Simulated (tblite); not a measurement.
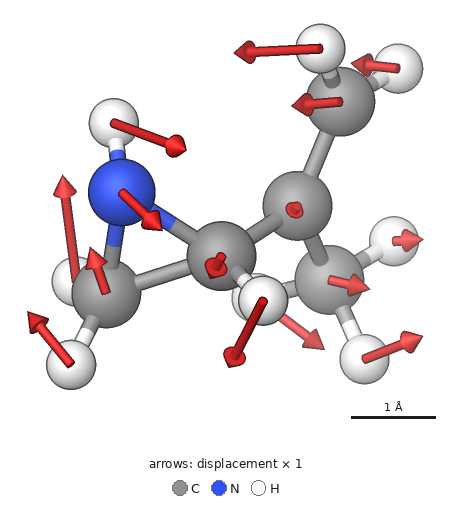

This is a relaxation of C₅H₉N. The starting structure is drawn; red arrows show the displacements, at their true length. The two geometries are superimposed by the best rigid fit.

A ball-and-stick model, seen at a tilt.

Computed with GFN2-xTB geometry optimisation, gas phase in tblite. 

**Which element moves most?**

Hydrogen: up to 1.51 Å, against 0.82 Å for nitrogen.

**Describe the change and its energy.**

Over 97 geometry steps the energy falls by 3.67 kcal/mol. The atom that moves furthest after the best rigid fit is an H atom (1.51 Å). By element the largest moves are H 1.51 Å, N 0.82 Å, C 0.73 Å. Among the contacts that change: C–C 1.348 → 1.327 Å, C–H 1.107 → 1.086 Å, C–N 1.465 → 1.449 Å, C–C 1.488 → 1.498 Å. Bond angles that change, for instance: C–C–N 118.1° → 122.2°, N–C–H 116.2° → 120.0°, C–N–H 111.1° → 114.1°. Among other motions, torsion angles change about C–C by about 80°. Cost: 1.2 s on 1 thread of Intel(R) Xeon(R) Processor @ 2.50GHz (shared host).
